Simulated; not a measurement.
# Electron bands of 2H-WSSe bilayer

2H-WSSe bilayer, with a = 3.219 Å in the plane. The plot shows bands calculated with the PBE functional (a plane-wave cutoff of 420 eV and 18 × 18 × 1 k-points). Zero is the top of the valence band.

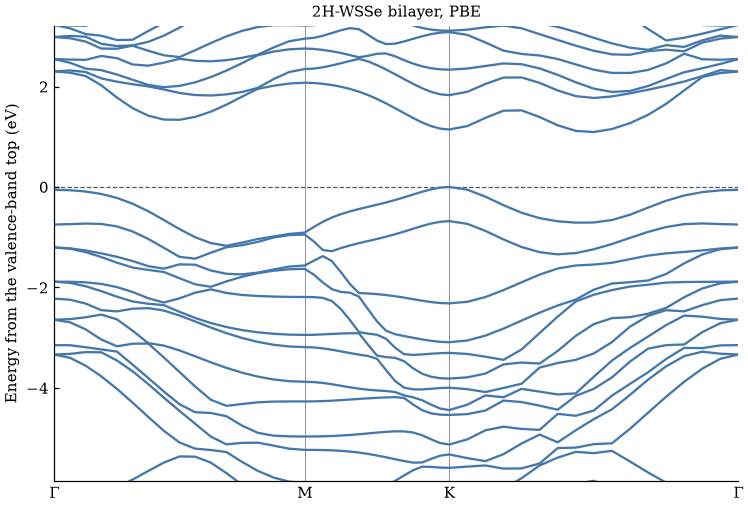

**Where on the path does the valence band peak?** At K.

**Where does the lowest empty state lie?** Between K and Γ (about 50 % of the way from K).

**Is the gap on this path direct, and how large is it?** Indirect, 1.09 eV; the smallest vertical gap is 1.14 eV.

Gaps from PBE tend to fall short of measured ones, often by a third or more. Spin–orbit coupling is left out.

The run (SCF, bands and DOS, PBE-D3(BJ), WSeS, 6 atoms, k-mesh 18×18×1, cutoff 420 eV) took 1.9 min on 4 threads of Arm Neoverse N1, shared host.
